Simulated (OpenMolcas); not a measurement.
# A workflow on [NH3]+ (SMILES [NH3+])

Wanted: the energy (UHF/pcseg-0), then a single-point energy (CASSCF(3,3)/pcseg-0), then the energy (CASPT2(3,3)/pcseg-0), then the energy (SC-NEVPT2(3,3)/pcseg-0), then the energy (MRCI(3,3)/pcseg-0) of [NH3]+. 

Program for the calculation: OpenMolcas 26.06.

## 1. The molecule

[NH3]+: 4 atoms, total charge +1, spin state doublet. As SMILES, `[NH3+]`. The N1–H2 distance was set to 2.056 Å, away from the relaxed value. At this shape a bond of the SMILES string is far longer than usual.

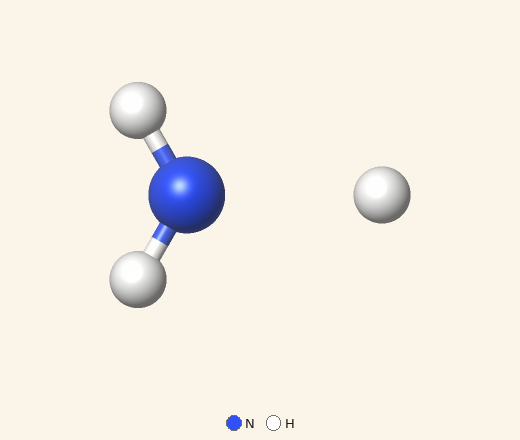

The structure, seen from a chosen angle (nitrogen blue, hydrogen white).

## 2. A single-point energy at UHF/pcseg-0 (run 1)

The input, step1.inp:

```
* H3N Hartree-Fock
&GATEWAY
BASLIB
$CurrDir
COORD
4
bohr
N     -0.96457669     0.44808241    -1.62512667
H      0.96508313    -0.45117211     1.62384166
H     -2.84598801    -0.00299522    -1.79421937
H     -0.04904217     1.35496198    -3.07800481
BASIS
pcseg-0
GROUP
NoSym
&SEWARD
&SCF
UHF
CHARGE
1
SPIN
2
SCRAMBLE
0.25
PRORBITALS
1 1
```

The basis set pcseg-0 is read from a file made from the Basis Set Exchange's data (not shown).

Started as:

```sh
$ export MOLCAS_MEM=1860
$ pymolcas step1.inp > step1.log
```

The program printed:

```text
--- Start Module: gateway ---
[...]
--- Stop Module: gateway /rc=_RC_ALL_IS_WELL_ ---
--- Start Module: seward ---
[...]
      Basis functions           15
--- Stop Module: seward /rc=_RC_ALL_IS_WELL_ ---
--- Start Module: scf ---
[...]
       Convergence after  19 Iterations
[...]
::    Total SCF energy                                -55.5613200559
[...]
      Total spin, S                                     0.7864964292
[...]
      Total electronic charge=    9.000000
      Total            charge=    1.000000
[...]
      Dipole Moment (debye):
      Origin of the operator (angstrom)=   -0.4802    0.2232   -0.8090
                   X=  5.2512E-02               Y= -2.0179E-02               Z=  9.1615E-02           Total=  1.0751E-01
      Center of Charge (angstrom)
[...]
--- Stop Module: scf /rc=_RC_ALL_IS_WELL_ ---
[...]
```

Wall time 1.9 s (1 thread of Arm Neoverse V1, shared host); peak memory 0.37 GiB.

## 3. The energy at CASSCF(3,3)/pcseg-0 (run 2)

The input, step2.inp:

```
>>> EXPORT MOLCAS_PRINT=2

&GATEWAY
 BASLIB=$CurrDir
 COORD
 4
 bohr
 N     -0.96457669     0.44808241    -1.62512667
 H      0.96508313    -0.45117211     1.62384166
 H     -2.84598801    -0.00299522    -1.79421937
 H     -0.04904217     1.35496198    -3.07800481
 BASIS=pcseg-0
 GROUP=NoSym

&SEWARD

&RASSCF
 FILEORB=$CurrDir/step1.UnaOrb
 SPIN=2
 NACTEL=3 0 0
 INACTIVE=3
 RAS2=3
 ORBLISTING=Nothing
```

The basis set pcseg-0 is read from a file made from the Basis Set Exchange's data (not shown).

Started as:

```sh
$ export MOLCAS_MEM=1860
$ pymolcas step2.inp > step2.log
```

The program printed:

```text
--- Start Module: gateway ---
[...]
--- Stop Module: gateway /rc=_RC_ALL_IS_WELL_ ---
--- Start Module: seward ---
[...]
      Basis functions           15
--- Stop Module: seward /rc=_RC_ALL_IS_WELL_ ---
--- Start Module: rasscf ---
[...]
      Number of active orbitals                  3
[...]
      Spin quantum number                      0.5
[...]
      Active orbitals                            3
[...]
      Number of CSFs                             8
[...]
      Number of root(s) required                 1
[...]
      Convergence after 12 iterations
[...]
      printout of CI-coefficients larger than  0.05 for root  1
      energy=     -55.579102
      conf/sym  111     Coeff  Weight
             1  2u0  -0.93016 0.86519
             4  udu   0.19104 0.03650
             6  uud   0.11030 0.01217
             8  0u2  -0.29351 0.08615
      Natural orbitals and occupation numbers for root  1
      sym 1:   1.779042   1.000000   0.220958
      ************************************************************************************************************************
      *                                                    Final results                                                     *
[...]
::    RASSCF root number  1 Total energy:    -55.57910235
[...]
      Total electronic charge=    9.000000
      Total            charge=    1.000000
[...]
      Dipole Moment (debye):
      Origin of the operator (angstrom)=   -0.4802    0.2232   -0.8090
                   X=  3.5212E-01               Y= -1.5968E-01               Z=  5.9616E-01           Total=  7.1056E-01
      Center of Charge (angstrom)
[...]
--- Stop Module: rasscf /rc=_RC_ALL_IS_WELL_ ---
[...]
```

It took 1.8 s on 1 thread of Arm Neoverse V1, shared host; peak memory 0.37 GiB.

## 4. A single-point energy at CASPT2(3,3)/pcseg-0 (run 3)

The input, step3.input:

```
>>> EXPORT MOLCAS_PRINT=2
&GATEWAY
BasLib=$CurrDir
Coord
4
bohr
N     -0.96457669     0.44808241    -1.62512667
H      0.96508313    -0.45117211     1.62384166
H     -2.84598801    -0.00299522    -1.79421937
H     -0.04904217     1.35496198    -3.07800481
Basis=pcseg-0
Group=NoSym
&SEWARD
&RASSCF
FileOrb=$CurrDir/step2.RasOrb
Spin=2
Nactel=3 0 0
Inactive=3
Ras2=3
OrbListing=Nothing
&CASPT2
Imaginary=0.1
Frozen=1
```

The basis set pcseg-0 is read from a file made from the Basis Set Exchange's data (not shown).

Started as:

```sh
$ export MOLCAS_MEM=1860
$ pymolcas step3.input > step3.log
```

The program printed:

```text
--- Start Module: gateway ---
[...]
--- Stop Module: gateway /rc=_RC_ALL_IS_WELL_ ---
[...]
      Basis functions           15
[...]
--- Start Module: rasscf ---
[...]
      Number of active orbitals                  3
[...]
      Spin quantum number                      0.5
[...]
      Active orbitals                            3
[...]
      Number of CSFs                             8
[...]
      Number of root(s) required                 1
[...]
      Convergence after  4 iterations
[...]
      printout of CI-coefficients larger than  0.05 for root  1
      energy=     -55.579102
      conf/sym  111     Coeff  Weight
             1  2u0  -0.93016 0.86519
             4  udu   0.19104 0.03650
             6  uud   0.11030 0.01217
             8  0u2  -0.29351 0.08615
      Natural orbitals and occupation numbers for root  1
      sym 1:   1.779043   1.000000   0.220958
      ************************************************************************************************************************
      *                                                    Final results                                                     *
[...]
::    RASSCF root number  1 Total energy:    -55.57910235
[...]
      Total electronic charge=    9.000000
      Total            charge=    1.000000
[...]
      Dipole Moment (debye):
      Origin of the operator (angstrom)=   -0.4802    0.2232   -0.8090
                   X=  3.5213E-01               Y= -1.5968E-01               Z=  5.9617E-01           Total=  7.1057E-01
      Center of Charge (angstrom)
[...]
--- Stop Module: rasscf /rc=_RC_ALL_IS_WELL_ ---
--- Start Module: caspt2 ---
[...]
 ###    WARNING: User changed nr of frozen orbitals.                         ###
 ###############################################################################
[...]
      E2 (Variational):          -0.0758412188
      Total energy:             -55.6549435670
[...]
      Reference weight:           0.97556
[...]
::    CASPT2 Root  1     Total energy:    -55.65494357
[...]
--- Stop Module: caspt2 /rc=_RC_ALL_IS_WELL_ ---
[...]
```

It took 1.8 s on 1 thread of Arm Neoverse V1, shared host; peak memory 0.37 GiB.

## 5. The energy at SC-NEVPT2(3,3)/pcseg-0 (run 4)

The input, step4.input:

```
>>> EXPORT MOLCAS_PRINT=2

&GATEWAY
  BASLIB = $CurrDir
  COORD
  4
  bohr
  N     -0.96457669     0.44808241    -1.62512667
  H      0.96508313    -0.45117211     1.62384166
  H     -2.84598801    -0.00299522    -1.79421937
  H     -0.04904217     1.35496198    -3.07800481
  BASIS = pcseg-0
  GROUP = NoSym

&SEWARD

&RASSCF
  FILEORB = $CurrDir/step2.RasOrb
  SPIN = 2
  NACTEL = 3 0 0
  INACTIVE = 3
  RAS2 = 3
  ORBLISTING = Nothing

&CASPT2
  SC-NEVPT2
  FROZEN = 1
```

The basis set pcseg-0 is read from a file made from the Basis Set Exchange's data (not shown).

Started as:

```sh
$ export MOLCAS_MEM=1860
$ pymolcas step4.input > step4.log
```

The program printed:

```text
--- Start Module: gateway ---
[...]
--- Stop Module: gateway /rc=_RC_ALL_IS_WELL_ ---
[...]
      Basis functions           15
[...]
--- Start Module: rasscf ---
[...]
      Number of active orbitals                  3
[...]
      Spin quantum number                      0.5
[...]
      Active orbitals                            3
[...]
      Number of CSFs                             8
[...]
      Number of root(s) required                 1
[...]
      Convergence after  4 iterations
[...]
      printout of CI-coefficients larger than  0.05 for root  1
      energy=     -55.579102
      conf/sym  111     Coeff  Weight
             1  2u0  -0.93016 0.86519
             4  udu   0.19104 0.03650
             6  uud   0.11030 0.01217
             8  0u2  -0.29351 0.08615
      Natural orbitals and occupation numbers for root  1
      sym 1:   1.779043   1.000000   0.220958
      ************************************************************************************************************************
      *                                                    Final results                                                     *
[...]
::    RASSCF root number  1 Total energy:    -55.57910235
[...]
      Total electronic charge=    9.000000
      Total            charge=    1.000000
[...]
      Dipole Moment (debye):
      Origin of the operator (angstrom)=   -0.4802    0.2232   -0.8090
                   X=  3.5213E-01               Y= -1.5968E-01               Z=  5.9617E-01           Total=  7.1057E-01
      Center of Charge (angstrom)
[...]
--- Stop Module: rasscf /rc=_RC_ALL_IS_WELL_ ---
--- Start Module: caspt2 ---
[...]
 ###    WARNING: User changed nr of frozen orbitals.                         ###
 ###############################################################################
[...]
      E2 (Variational):          -0.0752445831
[...]
      E2 (Variational):          -0.0749359609
      Total energy:             -55.6540383091
[...]
      Reference weight:           0.97561
[...]
::    SC-NEVPT2 Root  1     Total energy:    -55.65403831
[...]
--- Stop Module: caspt2 /rc=_RC_ALL_IS_WELL_ ---
[...]
```

Run time: 1.8 s. Hardware: 1 thread of Arm Neoverse V1, shared host; peak memory 0.37 GiB.

## 6. A single-point energy at MRCI(3,3)/pcseg-0 (run 5)

The input, step5.inp:

```
>>> EXPORT MOLCAS_PRINT=2

&GATEWAY
 BasLib = $CurrDir
 Coord
 4
 bohr
 N     -0.96457669     0.44808241    -1.62512667
 H      0.96508313    -0.45117211     1.62384166
 H     -2.84598801    -0.00299522    -1.79421937
 H     -0.04904217     1.35496198    -3.07800481
 Basis = pcseg-0
 Group = NoSym

&SEWARD

&RASSCF
 FileOrb = $CurrDir/step2.RasOrb
 Spin = 2
 Nactel = 3 0 0
 Inactive = 3
 Ras2 = 3
 OrbListing = Nothing

&MOTRA
 LumOrb
 Frozen = 1

&GUGA
 Electrons = 7
 Spin = 2
 Inactive = 2
 Active = 3
 CIAll = 1

&MRCI
 SDCI
```

The basis set pcseg-0 is read from a file made from the Basis Set Exchange's data (not shown).

Started as:

```sh
$ export MOLCAS_MEM=1860
$ pymolcas step5.inp > step5.log
```

The program printed:

```text
--- Start Module: gateway ---
[...]
--- Stop Module: gateway /rc=_RC_ALL_IS_WELL_ ---
[...]
      Basis functions           15
[...]
      Number of active orbitals                  3
[...]
      Spin quantum number                      0.5
[...]
      Active orbitals                            3
[...]
      Number of CSFs                             8
[...]
      Number of root(s) required                 1
[...]
      Convergence after  4 iterations
[...]
      printout of CI-coefficients larger than  0.05 for root  1
      energy=     -55.579102
      conf/sym  111     Coeff  Weight
             1  2u0  -0.93016 0.86519
             4  udu   0.19104 0.03650
             6  uud   0.11030 0.01217
             8  0u2  -0.29351 0.08615
      Natural orbitals and occupation numbers for root  1
      sym 1:   1.779043   1.000000   0.220958
      ************************************************************************************************************************
      *                                                    Final results                                                     *
[...]
::    RASSCF root number  1 Total energy:    -55.57910235
[...]
      Dipole Moment (debye):
      Origin of the operator (angstrom)=   -0.4802    0.2232   -0.8090
                   X=  3.5213E-01               Y= -1.5968E-01               Z=  5.9617E-01           Total=  7.1057E-01
      Center of Charge (angstrom)
[...]
      *** WARNING: Default frozen orbitals is overwritten by user input.
      *** Default values:   1
[...]
--- Start Module: guga ---
[...]
--- Stop Module: guga /rc=_RC_ALL_IS_WELL_ ---
--- Start Module: mrci ---
[...]
       (But an ACPF correction will be computed)
       USE THE DEFAULT ACPF G-VALUE GFAC=  0.28571428571428570
[...]
                      CI ENERGY:   -55.66610864
[...]
                ACPF CORRECTION:    -0.00226281
[...]
      Total electronic charge=    9.000000
      Total            charge=    1.000000
[...]
     ACPF CORRECTION:     -0.00226281
[...]
  CI State   1     Total energy:    -55.66610864     QDav:     -0.00320123     QACPF:     -0.00226281
[...]
--- Stop Module: mrci /rc=_RC_ALL_IS_WELL_ ---
[...]
```

It took 1.9 s on 1 thread of Arm Neoverse V1, shared host; peak memory 0.37 GiB.

## 7. Summary of results

```
                                              quantity         value
                      run 1, UHF/pcseg-0: total energy  -55.56132 Eh
run 1, UHF/pcseg-0: HOMO energy (highest over α and β)     -20.09 eV
 run 1, UHF/pcseg-0: LUMO energy (lowest over α and β)      -7.39 eV
                              run 1, UHF/pcseg-0: ⟨S²⟩         1.405
              run 2, CASSCF(3,3)/pcseg-0: total energy  -55.57910 Eh
              run 3, CASPT2(3,3)/pcseg-0: total energy  -55.65494 Eh
           run 4, SC-NEVPT2(3,3)/pcseg-0: total energy  -55.65404 Eh
                run 5, MRCI(3,3)/pcseg-0: total energy  -55.66611 Eh
```

What this shows: ⟨S²⟩ (run 1, UHF/pcseg-0) is 1.41 where a pure doublet has 0.75: the reference is spin-contaminated. Mulliken charges (run 4, SC-NEVPT2(3,3)/pcseg-0) of the CASSCF density run from -0.24 on N1 to +0.47 on H3. Mulliken charges (run 5, MRCI(3,3)/pcseg-0) of the CASSCF density run from -0.24 on N1 to +0.47 on H3; they depend strongly on the basis.
